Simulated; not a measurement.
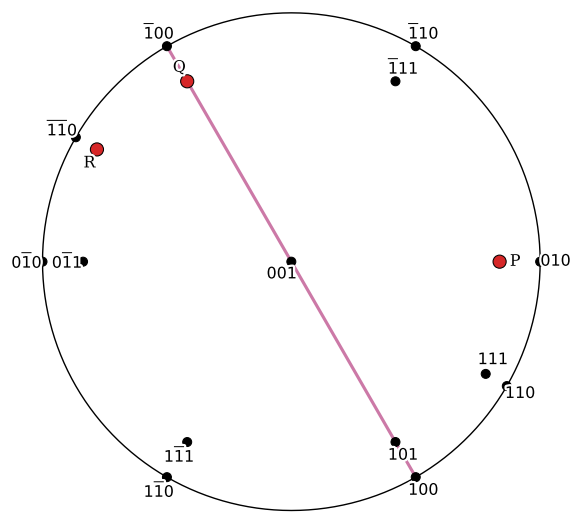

Stereographic projection of plane normals (upper hemisphere) centred on (0 0 1). Crystal: GePAu, coordinates from a relaxation with DFT PBE, scalar-relativistic, plane waves, PAW; the starting structure was generated, so it need not be a known form of this composition. The drawing is computed from the coordinates (standard cell, symmetry found to 0.002 Å).

a = 3.642 Å, b = 3.642 Å, c = 17.641 Å, α = 90.00°, β = 90.00°, γ = 120.00°.

> Index the poles marked P, Q, R.

P is (0 1 1), in four indices (0 1 −1 1), 79.9° from the centre; Q is (−1 0 1), in four indices (−1 0 1 1), 79.9° from the centre; R is (−1 −1 1), in four indices (−1 −1 2 1), 84.1° from the centre.

> Which zone does the coloured great circle trace?

The zone [0 1 0]: its poles satisfy k = 0.

> What is the angle between the normals of (0 1 0) and (−1 −1 0), and what are their d_hkl = 1/|g|?

150.0°; d = 3.154 Å and 1.821 Å.

Timing: the PBE cell relaxation behind this (3 atoms in its input) took 46 s of wall time on one thread (processor not recorded). The program was a development build.
